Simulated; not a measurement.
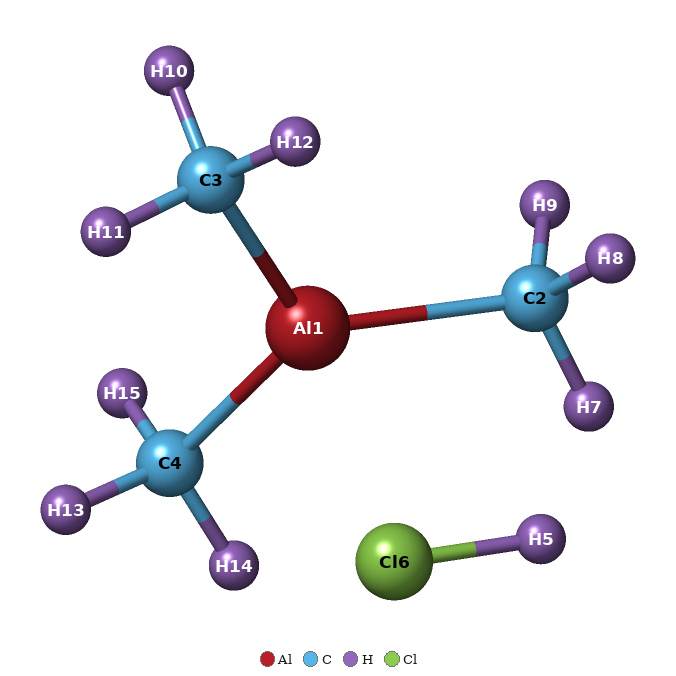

Harmonic vibrations computed with RKS PBE0-D4/def2-TZVP at a stationary point of the same level.

Question: Minimum or transition state?

Answer: A minimum: no imaginary frequency, and the lowest mode lies at 79 cm⁻¹.

Question: List the wavenumbers.

Answer: 39 modes: 79, 87, 89, 92, 95, 121, 136, 166, 171, 183, 319, 522, 571, 572, 575, 644, 648, 706, 749, 750, 1213, 1216, 1218, 1438, 1440, 1442, 1448, 1452, 1455, 2957, 3020, 3027, 3028, 3093, 3099, 3100, 3102, 3117, 3118 cm⁻¹.

Timing: the PBE0-D4/def2-TZVP vibrational analysis behind this (15 atoms in its input) took 2.7 min on 8 threads of Arm Neoverse V1. The host was shared with other jobs. The program was a development build.
